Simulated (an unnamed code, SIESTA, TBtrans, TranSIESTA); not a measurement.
# Transport through Ni chain with one bond drawn out by 0.9 Å, part 2 of 4

Which level of theory is enough for the transmission of Ni chain with one bond drawn out by 0.9 Å? The current runs along the third cell vector; the first and last atoms are layers of the leads.

SIESTA 5.4.2, TranSIESTA 5.4.2, TBtrans 5.4.2 and the unnamed code; PBE, numerical atomic orbitals (DZP), PseudoDojo norm-conserving files converted to PSML; other levels are named step by step (the session's first sound run).

So far. Step 2 (One principal layer of the lead): SIESTA lists orbital radii in bohr. The longest on the lead's atoms, 6.17 bohr, is 3.26 Å, so two such orbitals overlap up to 6.53 Å; the nearest atoms of layers two apart are 10.80 Å apart. The projectors of the pseudopotentials let the Hamiltonian reach a little farther than the overlap. Step 3 (Self-consistent junction, 0 V, case PBE, DZP): The open region is not held to a fixed charge; it ends 0.0035 electron over neutrality, which is small.

## 4. Transmission at zero bias, case PBE, DZP

This step: PBE, numerical atomic orbitals (DZP), PseudoDojo norm-conserving files converted to PSML; open system by non-equilibrium Green functions (TBtrans 5.4.2).

With the Hamiltonian fixed, the transmission follows on an energy grid along the real axis; no further self-consistency is needed.

File TBT.fdf:

```
TS.Voltage 0 eV
%block TBT.k
  1 0 0 0.0
  0 1 0 0.0
  0 0 1 0.0
%endblock TBT.k
%block TBT.Contour.line
  from -2.0125 eV to 2.0125 eV
  delta 0.025 eV
  method mid-rule
%endblock TBT.Contour.line
TBT.T.Bulk true
TBT.DOS.Gf true
TBT.T.Eig 3
TBT.Elecs.Eta 0.0001 eV
TBT.DOS.A true
TBT.Current.Orb true
%include DEV.fdf
```

Started as:

```console
> OMP_NUM_THREADS=1 mpirun -n 4 tbtrans TBT.fdf > dzp.tbt0.out
```

Numbers of over 12 decimals in the logs are rounded to 6 here.

Output:

```text
[set-up: chosen lines alone; mixer, timer, moment and ruler lines and repeats of a warning are left out throughout]
                           *  WELCOME TO TBtrans  *
reinit: Reading from file TBT.fdf
reinit: System Label: DEV
tbt: Number of transport k-points = 1
tbt: Electronic temperature (reference)             =  300.0000 K
tbt: No applied bias
tbt:           >> Electrodes <<
tbt: >> Left
tbt:   Chemical shift                               =    0.000000 eV
tbt:   Electronic temperature                       =  300.000000 K
tbt:   Electrode self-energy imaginary Eta          =  0.1000E-03 eV
tbt: >> Right
tbt:   Chemical shift                               =    0.000000 eV
tbt:   Electronic temperature                       =  300.000000 K
tbt:   Electrode self-energy imaginary Eta          =  0.1000E-03 eV
ts:              >> TBtrans contour <<
 Left principal cell is perfect!
 Right principal cell is perfect!
Region (4): [A]-device
  [ 5 -- 8 ]
  [ 1 -- 4 ]
  [ 5 -- 6 ]
  [ 9 -- 12 ]
  [ 7 -- 8 ]
Region (3): [TRI] device region
tbt: Estimated file size of DEV.TBT_UP.nc: 2.536 MB
[...]
Currents (ensure entire Fermi function window):
Left -> Right, V [V] / I [A]:  0.00000     V /  0.00000     A
Left -> Right, V [V] / P [W]:  0.00000     V /  0.00000     W
[...]
tbt: Estimated file size of DEV.TBT_DN.nc: 2.536 MB
[...]
Currents (ensure entire Fermi function window):
Left -> Right, V [V] / I [A]:  0.00000     V /  0.00000     A
Left -> Right, V [V] / P [W]:  0.00000     V /  0.00000     W
```

The job ended (4 MPI ranks of Arm Neoverse V1, shared host).

Numbers from this step:

```
transmission of spin up   : 0.9219
transmission of spin down : 1.267
open channels, spin up    : 0.9998
open channels, spin down  : 5.986
conductance               : 1.092 G₀
thermopower               : -1.712 μV/K
```

Each spin. Transmission against energy, zero at the Fermi level:

```
energy (eV)     up   down
    -2.0000  0.789  0.480
    -1.7500  0.866  0.645
    -1.5000   1.03  0.733
    -1.3750   1.15  0.722
    -1.2500   1.11  0.726
    -1.0000  0.989  0.757
    -0.7500  0.832  0.818
    -0.5000  0.871  0.930
    -0.2500  0.899    1.1
     0.0000  0.922   1.27
     0.1500  0.934   1.30
     0.2500  0.941   1.28
     0.5000  0.958   1.09
     0.7500  0.972  0.951
     1.0000  0.984  0.969
     1.2500  0.993  0.984
     1.5000  0.999  0.995
     1.7500  1.000  1.000
     2.0000  0.994  0.997
```

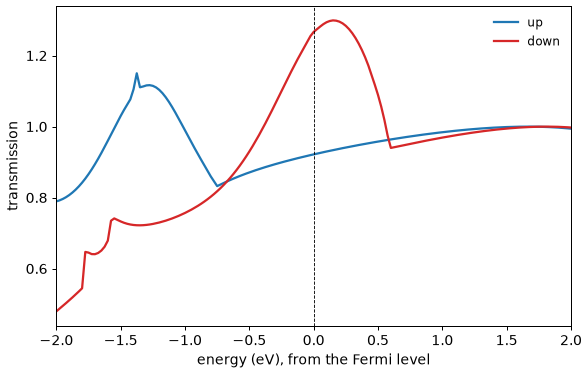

Transmission, plotted against energy.

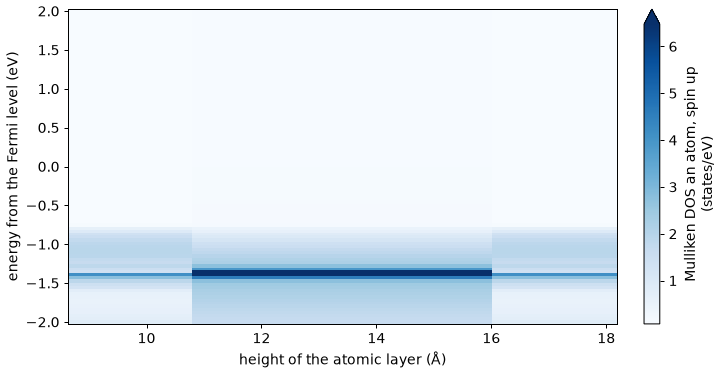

Mulliken DOS an atom, spin up over height of the atomic layer and energy from the Fermi level.

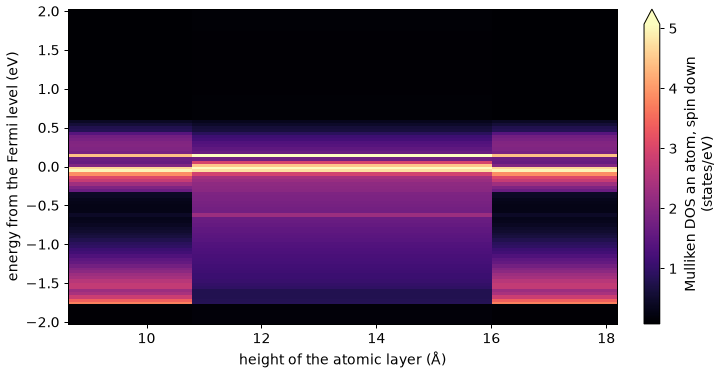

Mulliken DOS an atom, spin down over height of the atomic layer and energy from the Fermi level.

Each spin. Open channels of the lead against energy, zero at the Fermi level:

```
energy (eV)     up   down
    -2.0000   4.00  1.000
    -1.7500   4.00   2.99
    -1.5000   5.99   4.00
    -1.2500   5.97   4.00
    -1.0000   4.00   4.00
    -0.7500   2.74   4.00
    -0.5000  1.000   4.00
    -0.2500  1.000   5.99
     0.0000  1.000   5.99
     0.2500  1.000   4.00
     0.5000  1.000   3.00
     0.7500  1.000  1.000
     1.0000  1.000  1.000
     1.2500  1.000  1.000
     1.5000  1.000  1.000
     1.7500  1.000  1.000
     2.0000  1.000  1.000
```

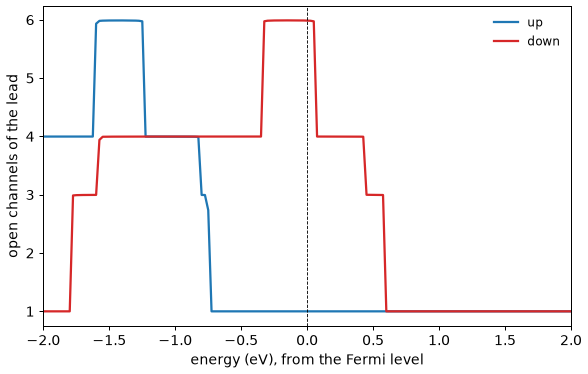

Open channels of the lead against energy.

Table of eigenchannel transmission by energy, zero at the Fermi level:

```
energy (eV)  channel 1 up  channel 2 up  channel 3 up  channel 1 down  channel 2 down  channel 3 down
     -2.000         0.762        0.0113        0.0113           0.480         1.3e-11         1.3e-11
     -1.500         0.755         0.118         0.118           0.712         0.00920         0.00920
     -1.000         0.782        0.0913        0.0913           0.755         0.00151          2.8e-4
     -0.500         0.871       3.4e-11       3.4e-11           0.827          0.0397          0.0397
      0.000         0.922       2.9e-12       1.2e-12           0.889           0.147           0.147
      0.500         0.958       2.7e-12       4.6e-13           0.933          0.0780          0.0780
      1.000         0.984       2.5e-12       7.2e-13           0.969         4.6e-11         4.6e-11
      1.500         0.999       4.4e-12       4.4e-12           0.995         1.8e-11         1.8e-11
      2.000         0.994       3.5e-10       3.5e-10           0.997         1.4e-10         1.4e-10
```

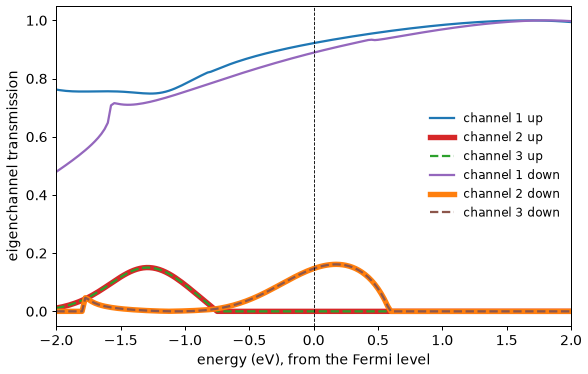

Eigenchannel transmission against energy.

The conductance is 1.09 G0. The largest eigenchannels at the Fermi level pass 0.92, 0.89, 0.15 and 0.15. The density of states has a one-point peak at +0.15 eV that leaves no mark in T(E): a state that the leads don't reach. Once a bias window covers it, its filling is not fixed by the method. By hand: With G0 = 2e²/h = 77.48 µS, G = 1.09 × 77.48 µS = 84.6 µS, a resistance of 11.8 kΩ. Mott's formula S = −(π²k²T/3e) d ln T/dE has the factor 7.33 µV/K × eV at 300 K; T(−0.05 eV) = 2.156 and T(+0.05 eV) = 2.208 give a slope of 0.235 per eV and S ≈ -1.72 µV/K, against -1.71 from the full integral.

## 5. The same cell by plane waves

This step: PBE, plane waves with PAW; transmission by layers (unnamed code).

Plane waves have no basis tied to the atoms, so this run checks the orbital bases from outside. It uses PAW potentials and a periodic cell whose end atoms stand for the leads. Level: PBE, plane waves with PAW; transmission by layers.

File input.yaml:

```yaml
crystal:
  lattice:
    - [9.0, 0.0, 0.0]
    - [0.0, 9.0, 0.0]
    - [0.0, 0.0, 26.82]
  atoms:
    - { symbol: Ni, position: [0.5, 0.5, 0.0402684564], spin: 1.0 }
    - { symbol: Ni, position: [0.5, 0.5, 0.1208053691], spin: 1.0 }
    - { symbol: Ni, position: [0.5, 0.5, 0.2013422819], spin: 1.0 }
    - { symbol: Ni, position: [0.5, 0.5, 0.2818791946], spin: 1.0 }
    - { symbol: Ni, position: [0.5, 0.5, 0.3624161074], spin: 1.0 }
    - { symbol: Ni, position: [0.5, 0.5, 0.4429530201], spin: 1.0 }
    - { symbol: Ni, position: [0.5, 0.5, 0.5570469799], spin: 1.0 }
    - { symbol: Ni, position: [0.5, 0.5, 0.6375838926], spin: 1.0 }
    - { symbol: Ni, position: [0.5, 0.5, 0.7181208054], spin: 1.0 }
    - { symbol: Ni, position: [0.5, 0.5, 0.7986577181], spin: 1.0 }
    - { symbol: Ni, position: [0.5, 0.5, 0.8791946309], spin: 1.0 }
    - { symbol: Ni, position: [0.5, 0.5, 0.9597315436], spin: 1.0 }
magnetization:
  spin_polarized: true
kpoints:
  mp_grid: { grid: [1, 1, 3] }
hamiltonian:
  xc: pbe
scf:
  occupations: { method: fermi_dirac, width: 0.05 }
output:
  transmission:
    leads: [[0, 1]]
    e_range: [-2.0, 2.0]
    de: 0.05
    kmesh: [1, 1]
    reduced_basis: true
  write_potential: true
  write_density: true
  volumetric_format: npy
```

Started as:

```console
> dft run input.yaml --threads 4 --pin off --max-ram 7168MiB --backend cpu --events-out ev --progress --plain --runs-dir out
```

Output:

```text
Engine: dft, aarch64-unknown-linux-gnu
Pseudopotentials: kind: paw
Pseudopotential: Ni, paw, valence charge 18, recommended cutoff 420 eV (normal), Ni.paw
Functional definition: PBE
  parameter kappa = 0.804
  parameter beta = 0.066725
  exchange = pbe_x(kappa = kappa, mu = beta*pi^2/3)
  correlation = pbe_c(beta = beta)
Crystal: 12 atoms, lattice volume = 2172.420 Å³
Basis set: ecut = 420 eV, 42421 PW (Γ)
Bands: 137, of which v1, the nominal top of the filled ones, is band 108 counted from 1 (107 counted from 0)
Symmetry: 16 space group operations
Space group: P4/mmm (ITA 123), of the structure as read, at distance tolerance 1.3e-4 Å
Magnetic group: BNS 123.339 (UNI 999), of the structure as read, at distance tolerance 1.3e-4 Å
k-points: 2 of 3
Non-local potential: Ni, projectors of the file, l = 0: 3, l = 1: 2, l = 2: 3, l = 3: 1
PAW form: soft (Blöchl's): semilocal exchange-correlation on the pseudo side does not see the compensation charge
PAW one-centre angular grid: Ni, 590 points (default); XC on 64 Gauss nodes
Initial density: superposition of atomic densities (neutral atoms: chi_scale 0, normalization atom)
Starting moments: Σ|m| = 12 μB on 12 of 12 sites
Initial wavefunctions: pseudopotential atomic-orbital guess
Functional: x = pbe(κ = 0.804, μ = 0.219515), c = pbe(β = 0.066725)
SCF iter   1: F=—  HF=-70027.281050 eV  |F-HF|=—  |Δ(HF+E_count)|=         —  Δρ=2.91e-2 (↑2.91e-2 ↓9.26e-3)  dr2=2.25e1  dr2_m=3.42e0  M=15.407 μB ∫|m|=15.538 μB  β_m=0.30  ethr=3.10e-3  ⟨swp⟩=7.5  Hψ=2322  notcnv=0  defer=18
Mixer restart at iter 1: flushing history
preconditioner: auto → LDOS  [metal: Δε(μ)=0.032 eV  Ē_g=4.158 eV  σ=0.050 eV  W_gap=0.16  n_scr=242 (ndim 8)  ℏωp=8.7 eV  f_vac=0.772  D(μ)=56.50/eV (n_scr^D=366)]
spin=Collinear: LDOS preconditioning applied to the charge; magnetization (m = ρ↑ − ρ↓) channel mixes plain (no charge-response kernel on spin).
SCF iter   2: F=—  HF=-70032.721248 eV  |F-HF|=—  |Δ(HF+E_count)|=    5.44e0  Δρ=1.62e-2 (↑1.62e-2 ↓7.56e-3)  dr2=5.32e0  dr2_m=2.05e0  M=15.658 μB ∫|m|=15.877 μB  β_m=0.48  ethr=3.10e-3  ⟨swp⟩=3.0  Hψ=1023  notcnv=0  defer=48
SCF iter   3: F=—  HF=-70040.260076 eV  |F-HF|=—  |Δ(HF+E_count)|=    7.54e0  Δρ=3.94e-3 (↑3.67e-3 ↓3.94e-3)  dr2=7.77e-1  dr2_m=5.07e-2  M=14.787 μB ∫|m|=15.188 μB  β_m=0.54  ethr=2.46e-3  ⟨swp⟩=3.0  Hψ=903  notcnv=0  defer=46
SCF iter   4: F=—  HF=-70042.069607 eV  |F-HF|=—  |Δ(HF+E_count)|=    1.81e0  Δρ=2.91e-3 (↑1.55e-3 ↓2.91e-3)  dr2=4.58e-2  dr2_m=8.45e-2  M=14.154 μB ∫|m|=14.753 μB  β_m=0.77  ethr=3.60e-4  ⟨swp⟩=3.0  Hψ=1018  notcnv=0  defer=54
SCF iter   5: F=—  HF=-70042.511293 eV  |F-HF|=—  |Δ(HF+E_count)|=   4.42e-1  Δρ=2.01e-3 (↑7.26e-4 ↓2.01e-3)  dr2=7.30e-2  dr2_m=2.24e-2  M=13.975 μB ∫|m|=14.461 μB  β_m=0.86  ethr=2.12e-5  ⟨swp⟩=2.8  Hψ=992  notcnv=0  defer=54
SCF iter   6: F=—  HF=-70042.550885 eV  |F-HF|=—  |Δ(HF+E_count)|=   3.96e-2  Δρ=1.33e-3 (↑2.98e-4 ↓1.33e-3)  dr2=3.52e-2  dr2_m=8.04e-3  M=13.932 μB ∫|m|=14.380 μB  β_m=0.71  ethr=2.12e-5  ⟨swp⟩=2.2  Hψ=1018  notcnv=0  defer=54
SCF iter   7: F=—  HF=-70042.548940 eV  |F-HF|=—  |Δ(HF+E_count)|=   1.94e-3  Δρ=2.08e-4 (↑1.58e-4 ↓2.08e-4)  dr2=4.39e-4  dr2_m=5.38e-4  M=13.931 μB ∫|m|=14.374 μB  β_m=0.84  ethr=1.63e-5  ⟨swp⟩=2.0  Hψ=860  notcnv=0  defer=54
SCF iter   8: F=—  HF=-70042.551255 eV  |F-HF|=—  |Δ(HF+E_count)|=   2.32e-3  Δρ=1.89e-4 (↑5.10e-5 ↓1.89e-4)  dr2=3.24e-4  dr2_m=2.11e-4  M=13.951 μB ∫|m|=14.388 μB  β_m=0.92  ethr=2.03e-7  ⟨swp⟩=2.0  Hψ=950  notcnv=0  defer=54
SCF iter   9: F=—  HF=-70042.551614 eV  |F-HF|=—  |Δ(HF+E_count)|=   3.59e-4  Δρ=2.42e-4 (↑2.48e-5 ↓2.42e-4)  dr2=2.21e-4  dr2_m=2.98e-4  M=13.955 μB ∫|m|=14.391 μB  β_m=0.48  ethr=1.50e-7  ⟨swp⟩=2.0  Hψ=877  notcnv=0  defer=54
[...]
SCF iter  38: F=-70042.620922 eV  HF=-70042.620922 eV  |F-HF|=2.81e-8  |Δ(HF+E_count)|=   7.28e-8  Δρ=1.58e-6 (↑5.65e-7 ↓1.58e-6)  dr2=3.97e-8  dr2_m=9.61e-9  M=13.977 μB ∫|m|=14.464 μB  β_m=0.96  ethr=4.57e-11  ⟨swp⟩=2.0  Hψ=898  notcnv=0  defer=54
SCF iter  39: F=-70042.620922 eV  HF=-70042.620922 eV  |F-HF|=2.35e-8  |Δ(HF+E_count)|=   1.23e-8  Δρ=1.06e-6 (↑4.94e-7 ↓1.06e-6)  dr2=2.55e-8  dr2_m=3.17e-9  M=13.977 μB ∫|m|=14.464 μB  β_m=0.94  ethr=1.84e-11  ⟨swp⟩=2.0  Hψ=918  notcnv=0  defer=54
SCF iter  40: F=-70042.620922 eV  HF=-70042.620922 eV  |F-HF|=2.68e-8  |Δ(HF+E_count)|=  3.78e-10  Δρ=1.18e-6 (↑2.37e-7 ↓1.18e-6)  dr2=2.93e-8  dr2_m=6.30e-9  M=13.977 μB ∫|m|=14.464 μB  ethr=1.18e-11  ⟨swp⟩=25.2  Hψ=2691  notcnv=0
SCF 1 converged in 40 iterations: F = -70042.620922 eV  dr2 = 2.93e-8
[...]
transmission: 68 of 408 steps passed
transmission: 102 of 408 steps passed
[...]
transmission: 408 of 408 steps passed
Symmetry: 8 space group operations
[...]
Starting moments: Σ|m| = 12 μB on 12 of 12 sites; this step starts from the density that it was given
[...]
spin=Collinear: LDOS preconditioning applied to the charge; magnetization (m = ρ↑ − ρ↓) channel mixes plain (no charge-response kernel on spin).
[...]
```

The job ended after 8.4 min (4 threads; peak memory 5 GiB).

The run was cut off at its time limit.

The time given ran out before the run ended, so this step gives no result.

## 6. The junction at zero bias, case basis TZP, energy shift 0.002 Ry

This step: PBE, numerical atomic orbitals (TZP), PseudoDojo norm-conserving files converted to PSML; open system by non-equilibrium Green functions (TranSIESTA 5.4.2).

Changed here: basis TZP, energy shift 0.002 Ry. A smaller basis is cheaper as a rule and a larger one more complete; the conductance shows what that is worth. The electrode was run again at this level first.

File DEV.fdf:

```
SystemLabel DEV
NumberOfAtoms 12
NumberOfSpecies 1
%block ChemicalSpeciesLabel
  1 28 Ni
%endblock ChemicalSpeciesLabel
LatticeConstant 1.0 Ang
%block LatticeVectors
  9.000000 0.000000 0.000000
  0.000000 9.000000 0.000000
  0.000000 0.000000 26.820000
%endblock LatticeVectors
AtomicCoordinatesFormat Ang
%block AtomicCoordinatesAndAtomicSpecies
  4.500000 4.500000 1.080000 1
  4.500000 4.500000 3.240000 1
  4.500000 4.500000 5.400000 1
  4.500000 4.500000 7.560000 1
  4.500000 4.500000 9.720000 1
  4.500000 4.500000 11.880000 1
  4.500000 4.500000 14.940000 1
  4.500000 4.500000 17.100000 1
  4.500000 4.500000 19.260000 1
  4.500000 4.500000 21.420000 1
  4.500000 4.500000 23.580000 1
  4.500000 4.500000 25.740000 1
%endblock AtomicCoordinatesAndAtomicSpecies
%block DM.InitSpin
  1 1.00
  2 1.00
  3 1.00
  4 1.00
  5 1.00
  6 1.00
  7 1.00
  8 1.00
  9 1.00
  10 1.00
  11 1.00
  12 1.00
%endblock DM.InitSpin
XC.Functional GGA
XC.Authors PBE
PAO.BasisSize TZP
PAO.EnergyShift 0.002 Ry
PAO.SplitNorm 0.15
Mesh.Cutoff 300 Ry
ElectronicTemperature 300 K
Spin polarized
MaxSCFIterations 200
SCF.MustConverge true
SCF.DM.Tolerance 0.002
SCF.H.Tolerance 0.03 eV
TS.SCF.DM.Tolerance 0.0001
TS.SCF.H.Tolerance 2.205e-04 Ry
SCF.Mixer.Method Pulay
SCF.Mixer.Weight 0.05
SCF.Mixer.History 10
WriteMullikenPop 1
%block kgrid.MonkhorstPack
  1 0 0 0.0
  0 1 0 0.0
  0 0 6 0.0
%endblock kgrid.MonkhorstPack
%block TS.Elecs
  Left
  Right
%endblock TS.Elecs
%block TS.Elec.Left
  HS ELEC.TSHS
  DM-init bulk
  chemical-potential Left
  semi-inf-direction -A3
  electrode-position 1
  bulk true
  Eta 0.0001 eV
  Out-of-core true
  tbt.Out-of-core false
%endblock TS.Elec.Left
%block TS.Elec.Right
  HS ELEC.TSHS
  DM-init bulk
  chemical-potential Right
  semi-inf-direction +A3
  electrode-position end -1
  bulk true
  Eta 0.0001 eV
  Out-of-core true
  tbt.Out-of-core false
%endblock TS.Elec.Right
%block TS.ChemPots
  Left
  Right
%endblock TS.ChemPots
%block TS.ChemPot.Left
  mu V/2
  contour.eq
    begin
      C-Left
      T-Left
    end
%endblock TS.ChemPot.Left
%block TS.Contour.C-Left
  part circle
  from -130.0 eV + V/2 to -10 kT + V/2
  points 40
  method g-legendre
%endblock TS.Contour.C-Left
%block TS.Contour.T-Left
  part tail
  from prev to inf
  points 10
  method g-fermi
%endblock TS.Contour.T-Left
%block TS.ChemPot.Right
  mu -V/2
  contour.eq
    begin
      C-Right
      T-Right
    end
%endblock TS.ChemPot.Right
%block TS.Contour.C-Right
  part circle
  from -130.0 eV - V/2 to -10 kT - V/2
  points 40
  method g-legendre
%endblock TS.Contour.C-Right
%block TS.Contour.T-Right
  part tail
  from prev to inf
  points 10
  method g-fermi
%endblock TS.Contour.T-Right
TS.Elecs.Neglect.Principal true
TS.Contours.Eq.Pole 2.5 eV
%block TS.Contours.nEq
  neq
%endblock TS.Contours.nEq
%block TS.Contour.nEq.neq
  part line
  from -|V|/2 - 5 kT to |V|/2 + 5 kT
  delta 0.02 eV
  method mid-rule
%endblock TS.Contour.nEq.neq
SaveElectrostaticPotential true
DM.UseSaveDM true
SolutionMethod transiesta
TS.Voltage 0 eV
TS.SCF.dQ.Converge false
TS.Contours.nEq.Eta 0.005 eV
```

Started as:

```console
> OMP_NUM_THREADS=1 mpirun -n 4 siesta DEV.fdf > long.scf0.out
```

Output:

```text
[...]
initatomlists: Number of atoms, orbitals, and projectors:     12   300   216
siesta: k-grid: Number of k-points = 4
ts: Voltage                                         =    0.0000 Volts
Attempting to read DM, EDM from TSDE file... Failed...
Attempting to read DM from file... Failed...
InitMesh: MESH = 96 x 96 x 288 = 2654208
[...]
iscf     Eharris(eV)        E_KS(eV)     FreeEng(eV)     dDmax    Ef(eV) dHmax(eV)
[...]
ts-scf:   50   -66237.552461   -66237.552389   -66237.552389  0.000167 -4.591832  0.000912
[...]
ts-q:    71.186    71.212     0.801    71.212     0.801 -0.111E-02  0.142E+02
ts-scf:   53   -66237.550900   -66237.551513   -66237.551513  0.000053 -4.591832  0.000713
[...]
SCF Convergence by DM+H criterion
max |DM_out - DM_in|         :     0.0000534240
max |H_out - H_in|      (eV) :     0.0007127268
     Q(TS) - Q(dev)          :    -0.0011054291
SCF cycle converged after 53 iterations
Total charge                  [Q]  :    115.07542    100.92347    215.99889
Excess charge                [dQ]  : -1.10543E-03
siesta:         Total =  -54744.729676
siesta:         Fermi =      -4.591832
dhscf: Vacuum level (max, mean) =    0.007165   -0.035279 eV
Job completed
```

The job ended (4 MPI ranks).

Mulliken moment by atom:

```
atom  Mulliken moment (μB)
 Ni1                  1.17
 Ni2                  1.17
 Ni3                  1.17
 Ni4                  1.16
 Ni5                  1.19
 Ni6                  1.22
 Ni7                  1.22
 Ni8                  1.19
 Ni9                  1.16
Ni10                  1.17
Ni11                  1.17
Ni12                  1.17
```

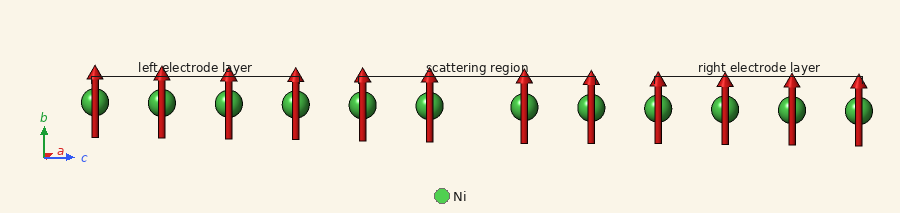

Mulliken moment as arrows, the longest 1.22 μB. Up and down stand for the sign. Arrows give size and sign along the axis of quantisation, drawn up and down the page.

The open region is not held to a fixed charge; it ends 0.0011 electron under neutrality, which is small.

## 7. Transmission at zero bias, case basis TZP, energy shift 0.002 Ry

This step: PBE, numerical atomic orbitals (TZP), PseudoDojo norm-conserving files converted to PSML; open system by non-equilibrium Green functions (TBtrans 5.4.2).

TBT.fdf is that of step 4.

Started as:

```console
> OMP_NUM_THREADS=1 mpirun -n 4 tbtrans TBT.fdf > long.tbt0.out
```

Output:

```text
[set-up: chosen lines alone; mixer, timer, moment and ruler lines and repeats of a warning are left out throughout]
                           *  WELCOME TO TBtrans  *
reinit: Reading from file TBT.fdf
reinit: System Label: DEV
tbt: Number of transport k-points = 1
tbt: Electronic temperature (reference)             =  300.0000 K
tbt: No applied bias
tbt:           >> Electrodes <<
tbt: >> Left
tbt:   Chemical shift                               =    0.000000 eV
tbt:   Electronic temperature                       =  300.000000 K
[...]
Left principal cell is perfect!
 Right principal cell is perfect!
Region (4): [A]-device
  [ 5 -- 8 ]
  [ 1 -- 4 ]
  [ 5 -- 7 ]
  [ 9 -- 12 ]
  [ 6 -- 8 ]
Region (3): [TRI] device region
tbt: Estimated file size of DEV.TBT_UP.nc: 4.781 MB
[...]
Currents (ensure entire Fermi function window):
Left -> Right, V [V] / I [A]:  0.00000     V /  0.00000     A
Left -> Right, V [V] / P [W]:  0.00000     V /  0.00000     W
[...]
tbt: Estimated file size of DEV.TBT_DN.nc: 4.781 MB
[...]
Currents (ensure entire Fermi function window):
Left -> Right, V [V] / I [A]:  0.00000     V /  0.00000     A
Left -> Right, V [V] / P [W]:  0.00000     V /  0.00000     W
```

Hardware: 4 MPI ranks.

Each spin. The transmission by energy, zero at the Fermi level:

```
energy (eV)     up   down
    -2.0000  0.464  0.311
    -1.7500   1.01  0.376
    -1.5000   1.30  0.463
    -1.2500   1.57  0.753
    -1.1750   1.74  0.772
    -1.0000   1.25  0.818
    -0.7500  0.828  0.921
    -0.5000  0.857   1.08
    -0.2500  0.888   1.30
     0.0000  0.909   1.76
     0.2500  0.927   1.52
     0.5000  0.942   1.24
     0.7500  0.956  0.921
     1.0000  0.969  0.941
     1.2500  0.980  0.960
     1.5000  0.989  0.976
     1.7500  0.996  0.988
     2.0000  1.000  0.997
```

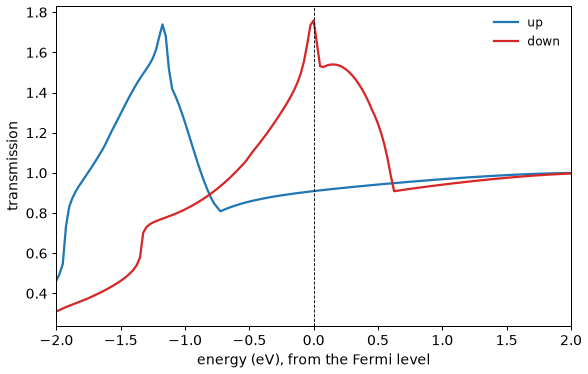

Transmission against energy.

The conductance is 1.28 G0, 17 % over that of the case PBE, DZP. The largest eigenchannels at the Fermi level pass 0.91, 0.84, 0.25 and 0.25; of T(E_F) = 2.67, 0.42 runs in channels that were not listed.

[end of part 2 of 4]

[Logs are printed without paths, hosts, clocks, repeated set-up lines and the standing remarks that a program may print on its own settings, such as how far it seeks lower states.]

[Hosts, paths, dates, database ids (printed as entryN), source tags and the programs' standing remarks are cut or masked in the printed files.]

[The hand estimate by Mott's formula is printed only where it lies within 25 % of the full integral.]
